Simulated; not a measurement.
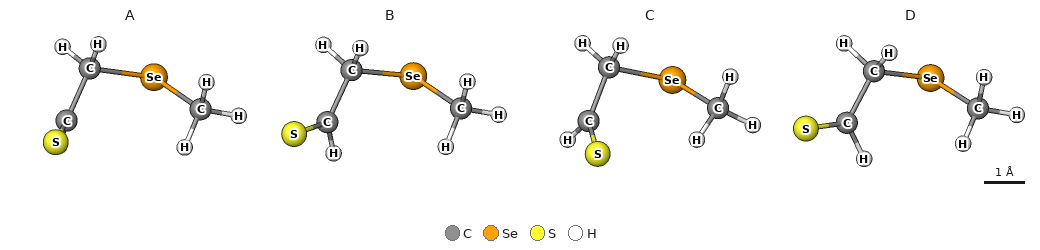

4 geometries from one relaxation of C₃H₆SSe (coarse preliminary run), in shuffled order. Style: ball-and-stick. Shown at a tilt.

The start comes from a force field.

All numbers below come from an electronic-structure code, RKS PBE-D4/def2-SVP. (force threshold 0.03 eV/Å; at most 200 steps)

Order the frames from highest to lowest energy.

Answer. D, B, A, C. They are steps 0, 4, 7, 17, at +1.577 eV, +0.210 eV, +0.082 eV relative to the last. After 17 geometry steps the energy has fallen by 1.577 eV. The largest force component goes from 13 to 0.021 eV/Å. The atom that moves furthest after the best rigid fit is the S atom (1.50 Å). Largest moves by element: S 1.50 Å, H 1.15 Å, C 0.21 Å, Se 0.09 Å. Some distances before and after: C–S 1.444 → 1.641 Å, C–H 1.171 → 1.106 Å, C–Se 1.907 → 1.953 Å, C–H 1.145 → 1.109 Å. Among the angles between lasting bonds that change: Se–C–C 110.9° → 103.8°, C–C–H 107.3° → 113.4°, C–Se–C 92.8° → 97.4°. Among other motions, groups turn about C–C by about 80°. Cost: 28 s on 4 threads of Arm Neoverse V1, with other jobs on the host.
